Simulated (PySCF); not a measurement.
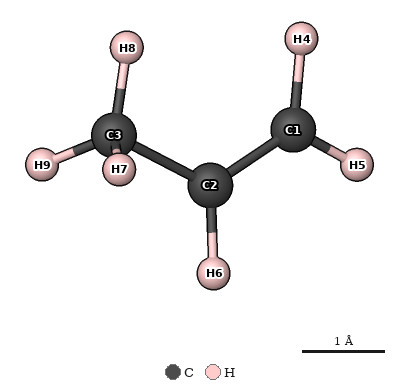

Starting structure of C₃H₆. A ball-and-stick model, seen at a tilt.

The start comes from MMFF94s. Its atoms were then displaced at random by about 0.03 Å.

Method: PBE0-D3(BJ)/def2-SVP geometry optimisation, gas phase (PySCF 2.14.0, density-fitted response routines).

```xyz
9

C     1.4086    0.0048   -0.2556
C     0.2593   -0.1228    0.5053
C    -1.1964   -0.0099    0.0116
H     1.3505    0.3381   -1.3308
H     2.3428   -0.0298    0.1035
H     0.4105   -0.3436    1.5535
H    -1.6331    0.7659    0.6042
H    -1.1504    0.2661   -1.0409
H    -1.6592   -0.9381    0.2508
```

Question: Where does the relaxation end?

Answer: The largest move after the best rigid fit is that of C3, 0.079 Å. Largest moves by element: C 0.079 Å, H 0.071 Å. Some distances before and after: C1–H5 1.001 → 1.093 Å, C1–C2 1.384 → 1.334 Å, C2–C3 1.541 → 1.493 Å, C3–H9 1.064 → 1.103 Å. Bond angles that change, for instance: H8–C3–H9 117.2° → 108.1°, C2–C3–H7 105.1° → 111.1°, C2–C3–H9 105.9° → 111.1°. After 9 geometry steps the energy has fallen by 45.4 kJ/mol. The run took 18 s on 1 thread of Arm Neoverse N1, with other jobs on the host.

Step by step:

```
step  E − E(0), kJ/mol
   0              0.00
   1            -32.86
   2            -37.56
   3            -42.93
   4            -45.14
   5            -45.30
   6            -45.33
   7            -45.37
   8            -45.43
   9            -45.43
```

Final geometry:

```xyz
9

C     1.3733    0.0538   -0.2641
C     0.2917   -0.1132    0.4980
C    -1.1220    0.0031    0.0336
H     1.2902    0.3001   -1.3282
H     2.3821   -0.0483    0.1443
H     0.4325   -0.3587    1.5588
H    -1.6627    0.7818    0.5972
H    -1.1800    0.2506   -1.0366
H    -1.6724   -0.9386    0.1985
```

The end point in the same view:

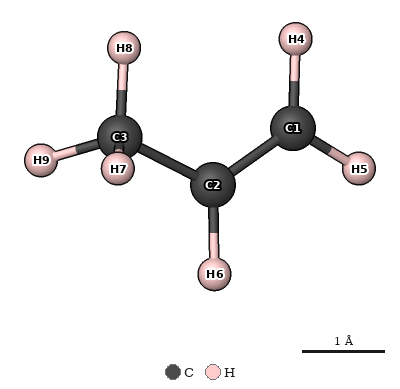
